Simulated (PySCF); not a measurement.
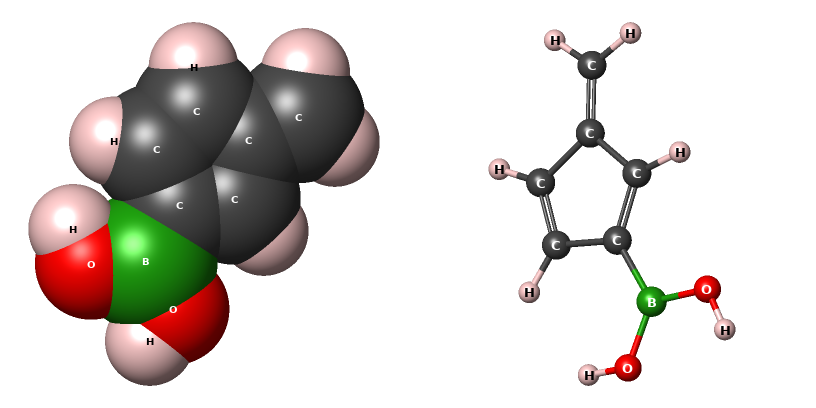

Both panels show the same species.

The geometry was computed by an optimisation with GFN2-xTB. No frequency run is at hand to confirm it as a minimum.

> What is the molecular formula?

C₆H₇BO₂, 16 atoms: 6 carbon, 7 hydrogen, 1 boron and 2 oxygen.

> Give a SMILES string for it.

C=C1C=CC(B(O)O)=C1

> Does it have rings?

Independent rings (smallest set): 1 of 5 members.

> Name functional groups in it.

Among them: alkene.

The parts below concern this one geometry. Atoms keep their numbers from picture to picture.

## Geometry

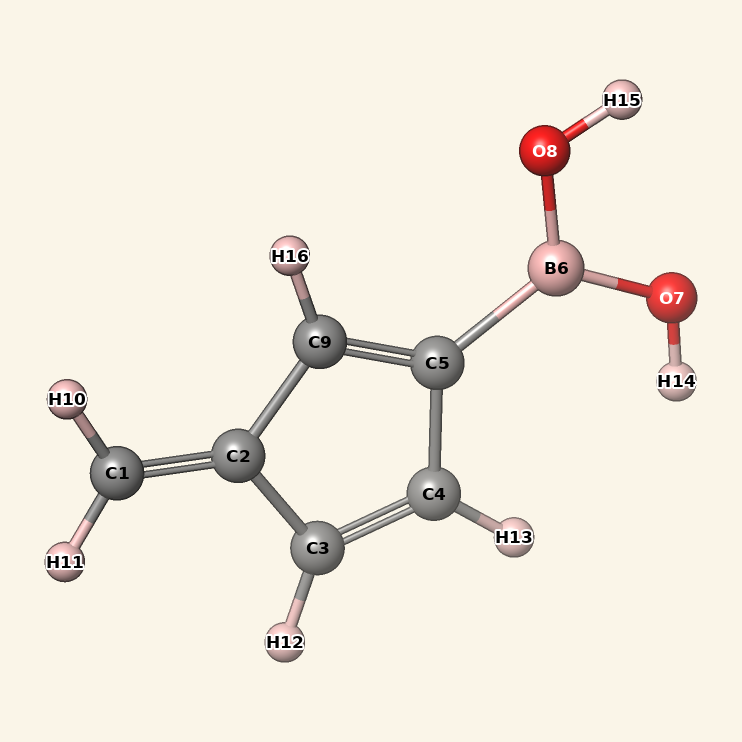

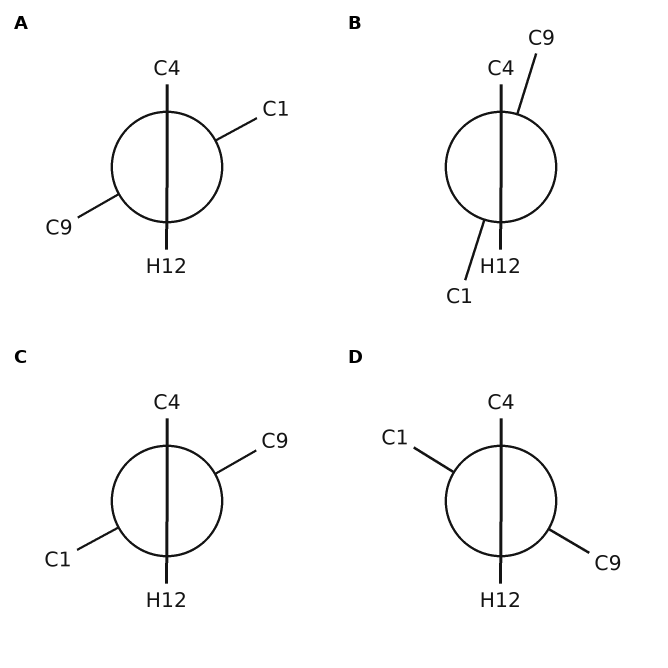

Depth is shown by fading: the farther an atom, the more it takes the colour of the background. Bonds that would overlap in a projection are set slightly apart. No frequency run is at hand to confirm it as a minimum.

> Which Newman projection shows the view along C3–C2, with C3 in front?

B. The torsion angle C4–C3–C2–C1 is −179°, antiperiplanar (anti).

## Quadrupole coupling

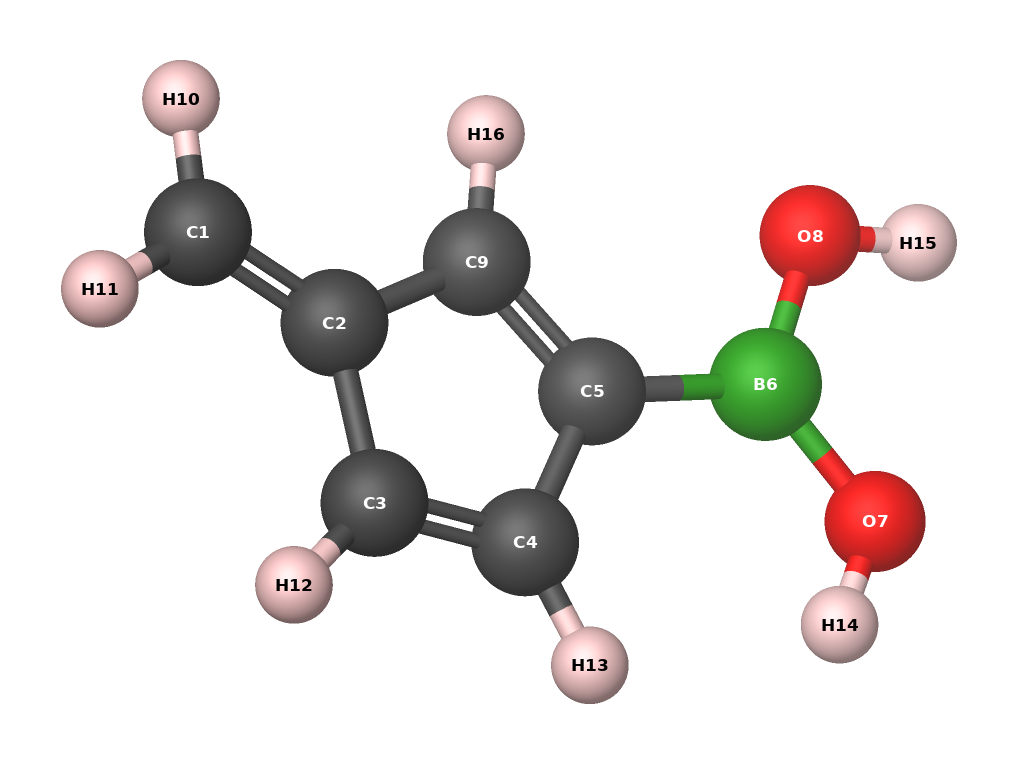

No frequency run is at hand to confirm it as a minimum. Electric field gradients from the ground-state density, PBE0/pcSseg-1 (PySCF 2.14.0), non-relativistic apart from any core potentials.

Give the largest field-gradient component, the quadrupole coupling constant and the asymmetry for 11B at B6 (Q = 40.59 mb), 17O at O7 (Q = −25.6 mb), 17O at O8 (Q = −25.6 mb), 2H at H10 (Q = 2.86 mb), 2H at H11 (Q = 2.86 mb).

```csv
atom,V_zz (a.u.),e²qQ/h (MHz),η
B6,0.338,3.22,0.35
O7,1.405,−8.45,0.22
O8,1.405,−8.45,0.18
H10,0.332,0.223,0.03
H11,0.332,0.223,0.03
```

## Charges

The questions are on Mulliken charges. No frequency run is at hand to confirm it as a minimum. Properties computed with PBE0/pcSseg-1, gas phase (PySCF 2.14.0).

Give the Mulliken charges atom by atom.

```csv
atom,value (e)
C1,0.04
C2,−0.33
C3,−0.02
C4,−0.11
C5,−0.26
B6,0.60
O7,−0.42
O8,−0.40
C9,−0.02
H10,0.12
H11,0.12
H12,0.06
H13,0.06
H14,0.24
H15,0.24
H16,0.07
```

## Electronic properties

No frequency run is at hand to confirm it as a minimum. Properties computed with PBE0/pcSseg-1, gas phase (PySCF 2.14.0).

Predict the main results.

- dipole moment: 1.27 D
- HOMO energy (Kohn–Sham orbital): −6.46 eV
- LUMO energy (Kohn–Sham orbital): −2.16 eV
- HOMO–LUMO gap: 4.30 eV

## Ring current

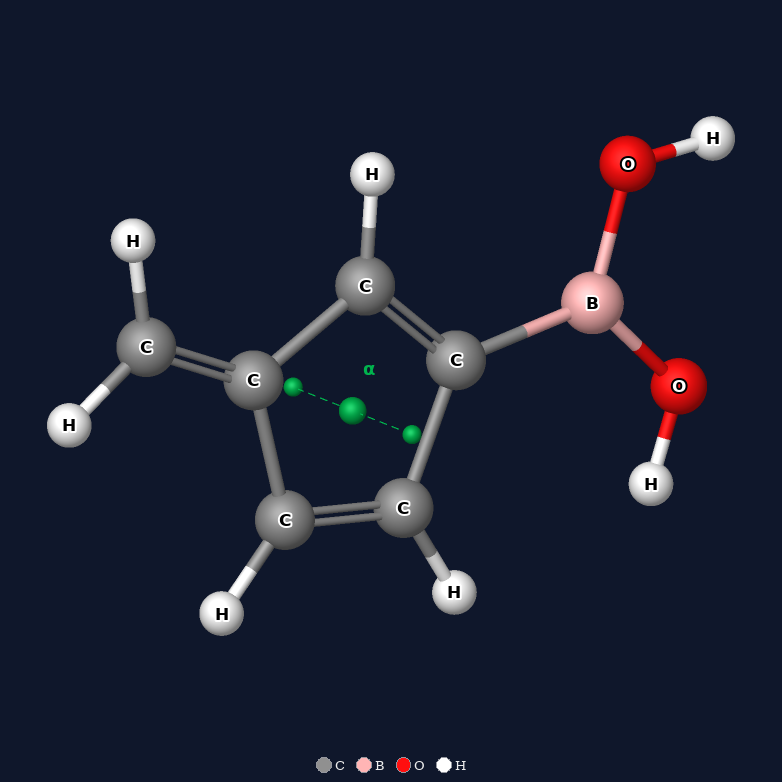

The small points mark where nucleus-independent chemical shifts (NICS) were computed: at the centre of each lettered ring and 1 Å above and below it. No frequency run is at hand to confirm it as a minimum. Properties computed with GIAO PBE0/pcSseg-1 NMR shielding, non-relativistic, gas phase (PySCF 2.14.0).

Give NICS(0), NICS(1) and the out-of-plane component NICS(1)zz for each ring (means of the two sides).

```tsv
ring	members	NICS(0)	NICS(1)	NICS(1)zz
α	C5	1.4	−3.7	−4.0
```

Values in ppm.

> What do the values say about the ring currents?

Ring α: weak, as in a non-aromatic ring. NICS is one index among several.

Mulliken values depend strongly on the basis set and can even reverse the polarity of a bond. The geometry is semi-empirical. Around B such bond lengths and angles can be off by a tenth of an ångström or more and by several degrees, and values that hang on the shape move with them.

Timing: the PBE0/pcSseg-1 NMR shielding run behind this (16 atoms in its input) took 24 s on one thread (processor not recorded).
